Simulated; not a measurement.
# Na2Rh: what a guessed cell relaxes into, part 3 of 3

The task: take a trial cell of Na2Rh to zero force and stress.

DFT PBE, scalar-relativistic, plane waves, PAW. Earlier steps stand in the parts before.

### 4 Spin check on a coarse mesh

Input file input.yaml:

```yaml
crystal:
  lattice:
    - [1.4617628632, 0.8439491826, 8.1447470747]
    - [-1.4617628632, 0.8439491826, 8.1447470747]
    - [0.0, -1.6878983652, 8.1447470747]
  atoms:
    - { symbol: Na, position: [0.5689788387, 0.5689788387, 0.5689788387] }
    - { symbol: Na, position: [0.4310211613, 0.4310211613, 0.4310211613] }
    - { symbol: Rh, position: [0.0, 0.0, 0.0], spin: 1.0 }
basis:
  ecutwfc: 420
kpoints:
  mp_grid: { grid: [6, 6, 6] }
hamiltonian:
  xc: pbe
scf:
  occupations: { method: gaussian, width: 0.1 }
  lower_state_search: "off"
output:
  forces: true
  stress: true
  eigenvalues: true
  populations: true
magnetization:
  spin_polarized: true
```

On the command line:

```sh
> dft run input.yaml --threads 1 --pin off --max-ram 2048MiB --backend cpu --events-out ev --progress --plain --runs-dir out
```

Standard output, cut to the lines that bear on the results:

```text
[...]
SCF converged after 22 iterations
Magnetization: 0.2358 μB (17.6179 up, 17.3821 down)
Absolute magnetization: 0.3016 μB (∫|ρ↑−ρ↓|, with the PAW one-centre terms)
Spin contamination: 0.0069 ħ² per cell (⟨S²⟩ above its minimum at these occupations)
Per-site moments (μB) at R_I (Å): [(-0.005243159871092061, 1.2059136742236864), (-0.00524315987109198, 1.2059136742236858), (0.2649448376912908, 1.2059136742236858)]
[...]
        0.094141       0.000000      -0.000000
        0.000000       0.094141       0.000000
       -0.000000       0.000000       0.321762
  P = ⅓ Tr σ = 0.1700 GPa (1.700 kbar)
--- Band table (eV; the first three rows and the last of 64) ---
[... band rows left out ...]
[...]
--- Löwdin populations: 3 sites ---
  site symbol       q [e]    m [muB]
     0     Na      8.7089    -0.0086
     1     Na      8.7089    -0.0086
     2     Rh     17.3972     0.2635
  spilling = 0.005287 (of n_electrons = 35.000000)
```

It took 8.6 s on 1 thread of Arm Neoverse V2, shared host; peak memory 0.34 GiB.

By site:

| atom | moment in the atom's sphere (μB) | Löwdin electrons |
| --- | --- | --- |
| Na1 | -0.01 | 8.71 |
| Na2 | -0.01 | 8.71 |
| Rh3 | 0.26 | 17.40 |

The Löwdin counts miss 0.19 of the 35 electrons, which the atomic orbitals do not span, so they are no charges.

The same cell is solved with trial moments on Rh. The largest site moment that stays is 0.26 μB and the cell's total 0.24 μB. The workflow keeps spin only above 0.25 μB on a site, so spin is kept from here on.

### 5 Final relaxation

The end of the coarse run is made exact in the group found at a tolerance of 0.06 Å and reduced to its primitive cell.

Changes to input.yaml since step 4:

```diff
@@ -8,3 +8,3 @@
     - { symbol: Na, position: [0.4310211613, 0.4310211613, 0.4310211613] }
-    - { symbol: Rh, position: [0.0, 0.0, 0.0], spin: 1.0 }
+    - { symbol: Rh, position: [0.0, 0.0, 0.0], spin: 0.29 }
 basis:
@@ -12,3 +12,3 @@
 kpoints:
-  mp_grid: { grid: [6, 6, 6] }
+  mp_grid: { grid: [18, 18, 18] }
 hamiltonian:
@@ -17,3 +17,2 @@
   occupations: { method: gaussian, width: 0.1 }
-  lower_state_search: "off"
 output:
@@ -25 +24,6 @@
   spin_polarized: true
+relax:
+  adjacent_minimum: "off"
+  f_tol: 0.01
+  max_steps: 80
+  cell: { stress_tol: 0.05 }
```

On the command line:

```sh
> dft run input.yaml --threads 1 --pin off --max-ram 2048MiB --backend cpu --events-out ev --progress --plain --runs-dir out
```

Standard output:

```text
Warning: RAYON_NUM_THREADS=1 ignored (pool sized by the plan → 1); use --threads N
basis.fft_grid_basis auto: the FFT boxes are laid along the combinations [[1, 0, -1], [0, 1, -1], [0, 0, 1]] of the cell's own vectors, 2.924, 2.924 and 8.318 Å long. The dense box has 20×20×60 points. Along the cell's own vectors, as sized, it would have 60×60×60, 9.00 times as many. Of the 12 symmetry operations that the crystal satisfies within crystal.symmetry.tolerance (time reversal apart; of a slab, those that keep its plane) the dense box along the cell's own vectors carries 12, and the one as laid loses 8 of those. basis.fft_grid_basis: typed keeps the cell's own vectors: state it where this run's energies or levels are differenced outside the engine with another run's, or held beside a run that keeps those vectors.
[... 9 set-up lines as earlier in the session ...]
Crystal: 3 atoms, lattice volume = 60.287 Å³
Basis set: ecut = 420 eV, 1155 PW (Γ), FFT grids on a1−a3, a2−a3, a3, exchange–correlation on 40×40×120 points (8 copies of the dense FFT grid, shifted against one another)
Bands: 22, of which v1, the nominal top of the filled ones, is band 18 counted from 1 (17 counted from 0)
[... 1 set-up line as earlier in the session ...]
Space group: R-3m (ITA 166), of the structure as read, at distance tolerance 3.9e-5 Å
Magnetic group: BNS 166.97 (UNI 1327), of the structure as read, at distance tolerance 3.9e-5 Å
k-points: 580 of 5832
[... 5 set-up lines as earlier in the session ...]
Initial density: superposition of atomic densities (chi_scale 0.1, normalization cell, long waves kept (reshape's long-wave potential 0.87 eV rms))
Starting moments: Σ|m| = 0.29 μB on 1 of 3 sites
[... 2 set-up lines as earlier in the session ...]
SCF iter   1: F=—  HF=-9381.076661 eV  |F-HF|=—  |Δ(HF+E_count)|=         —  Δρ=1.10e-1 (↑1.09e-1 ↓1.10e-1)  dr2=1.10e2  dr2_m=1.02e-2  M=0.334 μB ∫|m|=0.340 μB  β_m=0.30  ethr=3.10e-3  ⟨swp⟩=5.0  Hψ=99811  notcnv=0
Mixer restart at iter 1: flushing history
preconditioner: auto → none  [metal: Δε(μ)=0.001 eV  Ē_g=4.332 eV  σ=0.100 eV  W_gap=0.01  n_scr=6 (ndim 8)  ℏωp=15.9 eV  f_vac=0.000  D(μ)=4.73/eV (n_scr^D=56)  sad-step TF]
SCF iter   2: F=—  HF=-9378.778106 eV  |F-HF|=—  |Δ(HF+E_count)|=    2.30e0  Δρ=5.88e-2 (↑5.58e-2 ↓5.88e-2)  dr2=4.68e1  dr2_m=9.23e-3  M=0.345 μB ∫|m|=0.352 μB  β_m=0.46  ethr=3.10e-3  ⟨swp⟩=2.9  Hψ=62387  notcnv=0  defer=119
SCF iter   3: F=—  HF=-9375.748893 eV  |F-HF|=—  |Δ(HF+E_count)|=    3.03e0  Δρ=4.83e-2 (↑4.24e-2 ↓4.83e-2)  dr2=2.49e1  dr2_m=2.39e-2  M=0.180 μB ∫|m|=0.238 μB  β_m=0.35  ethr=3.10e-3  ⟨swp⟩=5.6  Hψ=77938  notcnv=0  defer=176
SCF iter   4: F=—  HF=-9374.449206 eV  |F-HF|=—  |Δ(HF+E_count)|=    1.30e0  Δρ=3.55e-2 (↑2.91e-2 ↓3.55e-2)  dr2=1.30e1  dr2_m=8.92e-3  M=0.144 μB ∫|m|=0.205 μB  β_m=0.68  ethr=3.10e-3  ⟨swp⟩=4.1  Hψ=52787  notcnv=0  defer=417
SCF iter   5: F=—  HF=-9374.893227 eV  |F-HF|=—  |Δ(HF+E_count)|=   4.44e-1  Δρ=9.94e-3 (↑9.04e-3 ↓9.94e-3)  dr2=2.08e0  dr2_m=1.71e-3  M=0.169 μB ∫|m|=0.195 μB  β_m=0.53  ethr=3.10e-3  ⟨swp⟩=3.8  Hψ=68229  notcnv=0  defer=447
SCF iter   6: F=—  HF=-9374.678417 eV  |F-HF|=—  |Δ(HF+E_count)|=   2.15e-1  Δρ=4.40e-3 (↑3.75e-3 ↓4.40e-3)  dr2=3.29e-1  dr2_m=2.50e-4  M=0.161 μB ∫|m|=0.189 μB  β_m=0.77  ethr=3.10e-3  ⟨swp⟩=2.1  Hψ=33782  notcnv=0  defer=395
SCF iter   7: F=—  HF=-9374.638619 eV  |F-HF|=—  |Δ(HF+E_count)|=         —  Δρ=1.04e-3 (↑8.89e-4 ↓1.04e-3)  dr2=5.76e-3  dr2_m=1.61e-5  M=0.150 μB ∫|m|=0.179 μB  β_m=0.77  ethr=9.39e-4  ⟨swp⟩=2.3  Hψ=32638  notcnv=0  defer=420
Mixer restart at iter 7: flushing history
SCF iter   8: F=—  HF=-9374.643280 eV  |F-HF|=—  |Δ(HF+E_count)|=   4.66e-3  Δρ=1.68e-3 (↑8.85e-4 ↓1.68e-3)  dr2=3.25e-2  dr2_m=3.52e-4  M=0.129 μB ∫|m|=0.158 μB  β_m=0.77  ethr=1.65e-5  ⟨swp⟩=2.0  Hψ=44294  notcnv=0  defer=424
SCF iter   9: F=—  HF=-9374.641753 eV  |F-HF|=—  |Δ(HF+E_count)|=   1.53e-3  Δρ=1.64e-3 (↑1.64e-3 ↓1.55e-3)  dr2=1.71e-2  dr2_m=1.71e-6  M=0.143 μB ∫|m|=0.173 μB  β_m=0.47  ethr=1.65e-5  ⟨swp⟩=2.2  Hψ=38982  notcnv=0  defer=438
SCF iter  10: F=—  HF=-9374.640154 eV  |F-HF|=—  |Δ(HF+E_count)|=   1.60e-3  Δρ=6.74e-4 (↑6.74e-4 ↓4.00e-4)  dr2=2.04e-3  dr2_m=1.86e-5  M=0.138 μB ∫|m|=0.167 μB  β_m=0.67  ethr=1.65e-5  ⟨swp⟩=1.7  Hψ=31686  notcnv=0  defer=437
SCF iter  11: F=—  HF=-9374.639932 eV  |F-HF|=—  |Δ(HF+E_count)|=   2.22e-4  Δρ=3.33e-4 (↑3.33e-4 ↓2.24e-4)  dr2=3.62e-5  dr2_m=3.61e-5  M=0.132 μB ∫|m|=0.160 μB  β_m=0.84  ethr=5.83e-6  ⟨swp⟩=1.1  Hψ=25898  notcnv=0  defer=433
SCF iter  12: F=—  HF=-9374.639936 eV  |F-HF|=—  |Δ(HF+E_count)|=   4.07e-6  Δρ=2.69e-4 (↑2.69e-4 ↓9.27e-5)  dr2=9.42e-5  dr2_m=8.85e-6  M=0.123 μB ∫|m|=0.150 μB  β_m=0.84  ethr=1.04e-7  ⟨swp⟩=2.0  Hψ=42420  notcnv=0  defer=433
SCF iter  13: F=—  HF=-9374.639935 eV  |F-HF|=—  |Δ(HF+E_count)|=   1.04e-6  Δρ=1.56e-4 (↑1.56e-4 ↓7.94e-5)  dr2=7.56e-5  dr2_m=1.32e-6  M=0.116 μB ∫|m|=0.142 μB  β_m=0.77  ethr=1.04e-7  ⟨swp⟩=2.0  Hψ=43902  notcnv=0  defer=433
SCF iter  14: F=—  HF=-9374.639932 eV  |F-HF|=—  |Δ(HF+E_count)|=   3.37e-6  Δρ=5.36e-5 (↑5.36e-5 ↓2.78e-5)  dr2=1.42e-6  dr2_m=8.26e-7  M=0.112 μB ∫|m|=0.136 μB  β_m=0.82  ethr=1.04e-7  ⟨swp⟩=2.1  Hψ=37365  notcnv=0  defer=433
SCF iter  15: F=—  HF=-9374.639932 eV  |F-HF|=—  |Δ(HF+E_count)|=   4.72e-7  Δρ=1.88e-5 (↑1.88e-5 ↓5.39e-6)  dr2=7.88e-7  dr2_m=3.57e-8  M=0.108 μB ∫|m|=0.131 μB  β_m=0.87  ethr=4.06e-9  ⟨swp⟩=2.0  Hψ=46134  notcnv=0  defer=433
SCF iter  16: F=—  HF=-9374.639932 eV  |F-HF|=—  |Δ(HF+E_count)|=   1.61e-7  Δρ=3.45e-6 (↑3.45e-6 ↓1.59e-6)  dr2=2.12e-8  dr2_m=2.38e-9  M=0.107 μB ∫|m|=0.130 μB  β_m=0.94  ethr=2.25e-9  ⟨swp⟩=1.8  Hψ=34680  notcnv=0  defer=433
SCF iter  17: F=—  HF=-9374.639932 eV  |F-HF|=—  |Δ(HF+E_count)|=   1.20e-8  Δρ=8.88e-7 (↑8.88e-7 ↓3.61e-7)  dr2=4.86e-10  dr2_m=1.36e-10  M=0.107 μB ∫|m|=0.129 μB  β_m=0.97  ethr=6.06e-11  ⟨swp⟩=2.0  Hψ=46114  notcnv=0  defer=433
SCF iter  18: F=-9374.639932 eV  HF=-9374.639932 eV  |F-HF|=1.83e-9  |Δ(HF+E_count)|=  8.71e-10  Δρ=5.59e-7 (↑5.59e-7 ↓5.22e-7)  dr2=1.99e-9  dr2_m=2.07e-12  M=0.107 μB ∫|m|=0.129 μB  ethr=1.39e-12  ⟨swp⟩=3.2  Hψ=77470  notcnv=0
SCF 1 converged in 18 iterations: F = -9374.639932 eV  dr2 = 1.99e-9
relax step   1: F+E_penalty+E_count = -9374.63993237 eV  Δ(F+E_penalty+E_count) = +0.000e0 eV  max|allowed force component| = 2.818e-2 eV/Å  Δτ_max = 0.0000 Å  P = +0.241 GPa  Ω = 60.287 Å³  (18 SCF iters, dr2 threshold 1.00e-7 eV, accepted)
[... 25 lines left out ...]
relax step   2: F+E_penalty+E_count = -9374.64065929 eV  Δ(F+E_penalty+E_count) = -7.269e-4 eV  max|allowed force component| = 3.871e-2 eV/Å  Δτ_max = 0.0397 Å  P = +0.095 GPa  Ω = 61.228 Å³  energy of the carried Pulay correction = -1.425e-4 eV  (12 SCF iters, dr2 threshold 3.00e-7 eV, accepted)
[... 16 lines left out ...]
relax step   3: F+E_penalty+E_count = -9374.64141625 eV  Δ(F+E_penalty+E_count) = -7.570e-4 eV  max|allowed force component| = 7.199e-3 eV/Å  Δτ_max = 0.0161 Å  P = +0.063 GPa  Ω = 60.963 Å³  energy of the carried Pulay correction = -1.026e-4 eV  (12 SCF iters, dr2 threshold 9.36e-8 eV, accepted)
[... 15 lines left out ...]
relax step   4: F+E_penalty+E_count = -9374.64143377 eV  Δ(F+E_penalty+E_count) = -1.751e-5 eV  max|allowed force component| = 1.333e-3 eV/Å  Δτ_max = 0.0017 Å  P = +0.025 GPa  Ω = 60.984 Å³  energy of the carried Pulay correction = -1.058e-4 eV  (11 SCF iters, dr2 threshold 1.09e-8 eV, accepted)
[... 15 lines left out ...]
relax step   5: F+E_penalty+E_count = -9374.64152270 eV  Δ(F+E_penalty+E_count) = -8.893e-5 eV  max|allowed force component| = 1.320e-3 eV/Å  Δτ_max = 0.0000 Å  P = +0.024 GPa  Ω = 60.984 Å³  stress off target by 2.49e-2 GPa  SCF on the basis re-selected at this cell (its energy is not comparable with the rows above)  (11 SCF iters)
basis re-selected at this cell: Δ(F+E_penalty+E_count) = -8.893e-5 eV, ΔP = -0.001 GPa vs the last step (what re-selecting the basis moved, of the pressure what is left beyond the Pulay correction that the steps carried, after the strain that the cell walked since its last selection, with what the two solves' SCF thresholds leave and, on support functions, any second-order correction that the steps lacked; it is no measure of the basis error at this ecutwfc). This SCF's stress stands 2.49e-2 GPa from its target on what of the cell is left free (relax.cell.stress_tol is 5.00e-2 GPa) and its largest allowed force component is 1.32e-3 eV/Å (relax.f_tol is 1.00e-2 eV/Å): within both
SCF converged after 11 iterations
Magnetization: 0.1082 μB (17.5541 up, 17.4459 down)
Absolute magnetization: 0.1313 μB (∫|ρ↑−ρ↓|, with the PAW one-centre terms)
Spin contamination: 0.0041 ħ² per cell (⟨S²⟩ above its minimum at these occupations)
Per-site moments (μB) at R_I (Å): [(-0.0019932376867881083, 1.2063963645028717), (-0.0019932376867881425, 1.2063963645028728), (0.11727724658362215, 1.2063963645028717)]
Free energy (F): -9374.641523 eV
Harris-Foulkes:  -9374.641523 eV  (|F-HF|=1.27e-11)
Internal energy: -9374.629789 eV  (E = F + TS)
E sigma→0 (E₀):  -9374.635656 eV
Entropy (-TS):   -0.011734 eV (-3.911 meV/atom)
Fermi energy:    7.679354 eV
--- Per-component energies (eV) ---
  E_band       = -679.909067
  E_kinetic    = 814.366494
  E_local      = -5875.223460  (includes V_loc(G=0)·N_el)
  E_nonlocal   = 588.701860
  E_hartree    = 2260.727074
  E_xc         = -298.534540
  E_vxc        = -376.866487  (∫ρ·V_xc dr)
  E_paw        = -4114.290987  (= ΣΔE_a)
  E_vpaw       = -352.342144  (= ΣTr[D̂ρ^β])
  E_aug_tail   = 0.000792  (compensation charges beyond the density's cutoff)
  E_ewald      = -2750.377023
  E_smearing   = -0.011734  (= −TS)
  E_closure    = -0.000000  (closes the sum)
  Σ components = -9374.641523   (vs F -9374.641523, Δ=0.00e0)
--- Forces (eV/Å), atoms counted from 1 ---
  atom   1  Na    -0.00000000    -0.00000000    -0.00131973
  atom   2  Na     0.00000000     0.00000000     0.00131973
  atom   3  Rh     0.00000000     0.00000000     0.00000000
  max |Σ_I F_I| component: 1.68e-29 eV/Å
--- Stress (GPa, compression-positive) ---
        0.024882       0.000000       0.000000
        0.000000       0.024882       0.000000
        0.000000       0.000000       0.021617
  P = ⅓ Tr σ = 0.0238 GPa (0.238 kbar)
--- Band table (eV; the first three rows and the last of 1160) ---
  k-point 0 ↑: bands = ["-69.8179", "-44.9042", "-44.9033", "-37.6937", "-37.6937", "-37.5108", "-16.7861", "-16.7557", "-16.7323", "-16.7323", "-16.7311", "-16.7311", "2.8007", "4.5390", "5.9003", "6.2726", "6.2726", "6.3485", "7.6972", "7.6972", "11.9460", "13.8981"]
  k-point 1 ↑: bands = ["-69.8171", "-44.9033", "-44.9023", "-37.7007", "-37.6954", "-37.5099", "-16.7845", "-16.7544", "-16.7408", "-16.7395", "-16.7341", "-16.7329", "2.8891", "4.6060", "5.9039", "6.2322", "6.3287", "6.3984", "7.6830", "7.6892", "12.0487", "13.9599"]
  k-point 2 ↑: bands = ["-69.8150", "-44.9006", "-44.8996", "-37.7208", "-37.7003", "-37.5072", "-16.7798", "-16.7653", "-16.7636", "-16.7507", "-16.7393", "-16.7381", "3.1481", "4.7979", "5.9048", "6.1293", "6.4934", "6.5281", "7.6425", "7.7150", "12.3327", "14.1455"]
  k-point 579 ↓: bands = ["-69.7311", "-44.9052", "-44.9039", "-37.6134", "-37.6134", "-37.3995", "-16.7835", "-16.7606", "-16.7332", "-16.7332", "-16.7318", "-16.7318", "2.9680", "4.2568", "5.1894", "6.3293", "6.3293", "7.8263", "7.8263", "8.2032", "9.7425", "16.2975"]
--- Relaxed structure (4 steps of the walk, 4 accepted, 1 SCFs on fresh bases) ---
  F+E_penalty+E_count = -9374.64152270 eV   max|allowed force component| = 1.320e-3 eV/Å   (the final SCF, on the basis selected at the relaxed cell)
  cell:  # Å, volume = 60.9839 Å³
    - [1.4634082331504144, 0.844899137343707, 8.220416877674763]
    - [-1.4634082331504144, 0.844899137343707, 8.220416877674763]
    - [6.728860213218219e-33, -1.689798274687414, 8.220416877674763]
  atoms:
    - { symbol: Na, position: [0.5698744487723151, 0.5698744487723151, 0.5698744487723151] }
    - { symbol: Na, position: [0.43012555122768487, 0.43012555122768487, 0.43012555122768487] }
    - { symbol: Rh, position: [-1.4199118851833333e-19, -1.4199118851833309e-19, -1.4199118851833345e-19] }
--- Löwdin populations: 3 sites ---
  site symbol       q [e]    m [muB]
     0     Na      8.6949    -0.0028
     1     Na      8.6949    -0.0028
     2     Rh     17.4193     0.1181
  spilling = 0.005451 (of n_electrons = 35.000000)
```

It took 7.9 min on 1 thread of Arm Neoverse V2, shared host; peak memory 1.2 GiB.

The steps of the relaxation:

| step | energy from step 1 (eV/cell) | largest force component (eV/Å) | pressure (GPa) | volume (Å³) |
| --- | --- | --- | --- | --- |
| 1 | 0.0000 | 0.0282 | 0.24 | 60.29 |
| 2 | -0.0007 | 0.0387 | 0.10 | 61.23 |
| 3 | -0.0015 | 0.0072 | 0.06 | 60.96 |
| 4 | -0.0015 | 0.0013 | 0.02 | 60.98 |
| 5 | -0.0016 | 0.0013 | 0.02 | 60.98 |

Step 1 is the start. Step 5 repeats the geometry before it on a plane-wave basis chosen anew for that cell, so its energy need not be comparable with the rows above.

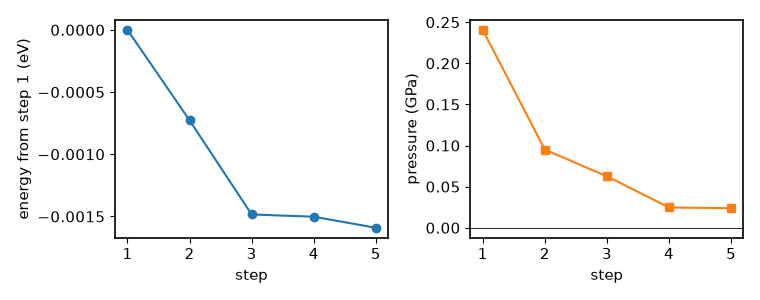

Energy and pressure along the relaxation.

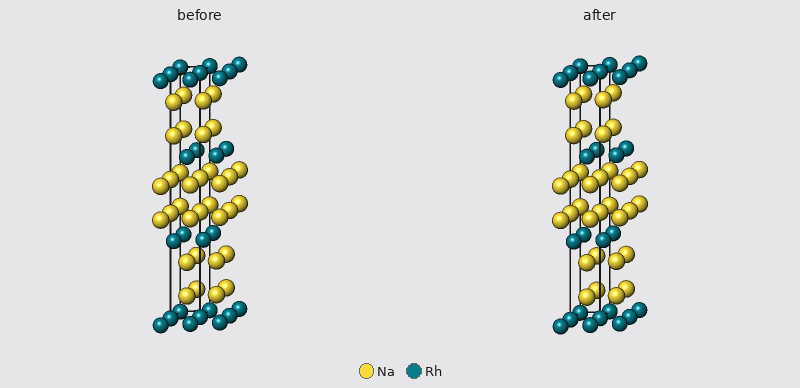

Before and after, at one scale.

Lengths and angles in the start's conventional setting:

|  | before | after | change |
| --- | --- | --- | --- |
| a (Å) | 2.924 | 2.927 | +0.1 % |
| b (Å) | 2.924 | 2.927 | +0.1 % |
| c (Å) | 24.434 | 24.661 | +0.9 % |
| volume (Å³/atom) | 20.10 | 20.33 | +1.2 % |
| shortest distance (Å) | 2.923 | 2.925 | 0.0 % |
| space group (0.01 Å) | R-3m | R-3m | same |

Forces and stress were held to the start's 12 operations: a distortion of lower symmetry was not tested.

Site by site:

| atom | moment in the atom's sphere (μB) | Löwdin electrons |
| --- | --- | --- |
| Na1 | 0.00 | 8.70 |
| Na2 | 0.00 | 8.70 |
| Rh3 | 0.12 | 17.42 |

The Löwdin counts miss 0.19 of the 35 electrons, which the atomic orbitals do not span, so they are no charges.

### 6 Outcome

What follows sums up all 3 parts. Changes of volume or cell count from the first structure of part 1.

| quantity | value |
| --- | --- |
| symmetry at the end (tolerance 0.05 Å) | space group R-3m (No. 166) |
| conventional cell | a = 2.927 Å, b = 2.927 Å, c = 24.661 Å, α = 90.00°, β = 90.00°, γ = 120.00° |
| volume | 20.33 Å³/atom |
| energy over the elements | +0.36 eV/atom |
| gap on the mesh | none (metal) |
| total moment | 0.11 μB/cell |

**Reading.** The space group R-3m (No. 166) is kept, and the volume per atom grows by 20.1 % from the first guess. The formation energy is positive, so the separate elements lie lower. No finished test with a distortion of lower symmetry is shown, so the end may be a saddle point. Other magnetic orders were not searched.
